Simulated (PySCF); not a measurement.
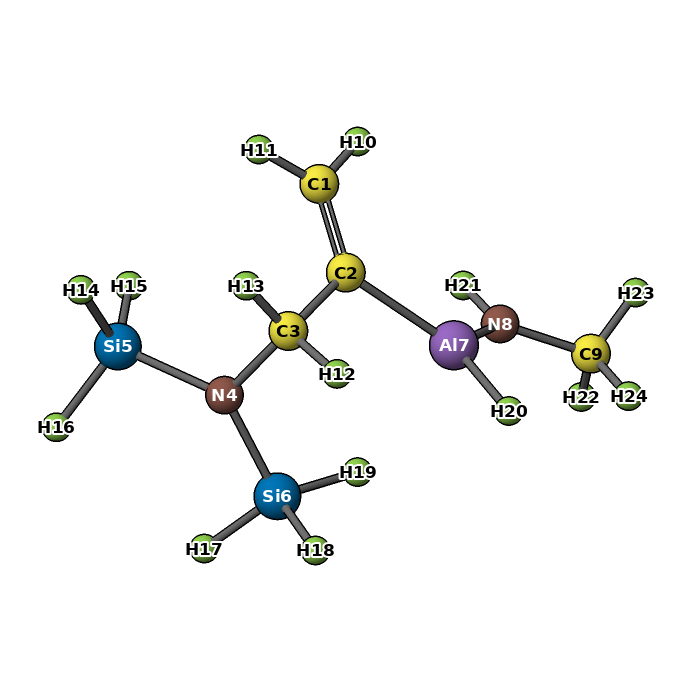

The questions are on IAO charges. Computed geometry: GFN2-xTB optimisation. No frequency run is at hand to confirm it as a minimum. Level of theory: PBE0/pcSseg-1, gas phase (PySCF 2.14.0).

Question: Which atom carries the highest charge (most positive or least negative)?

Answer: Al7 (0.79 e).

Question: And the lowest?

Answer: N4 (−0.77 e).

Give the IAO charges atom by atom.

```csv
atom,value (e)
C1,−0.29
C2,−0.32
C3,−0.14
N4,−0.77
Si5,0.73
Si6,0.77
Al7,0.79
N8,−0.68
C9,−0.29
H10,0.14
H11,0.13
H12,0.13
H13,0.13
H14,−0.13
H15,−0.14
H16,−0.12
H17,−0.11
H18,−0.12
H19,−0.15
H20,−0.22
H21,0.25
H22,0.13
H23,0.13
H24,0.14
```

The geometry is semi-empirical. Around Al, Si such bond lengths and angles can be off by a tenth of an ångström or more and by several degrees, and values that hang on the shape move with them.

Timing: the PBE0/pcSseg-1 NMR shielding run behind this (24 atoms in its input) took 2.1 min (wall time) on one thread of Arm Neoverse N1, with a peak memory of 1.1 GiB. The host was shared, so the time is rough.
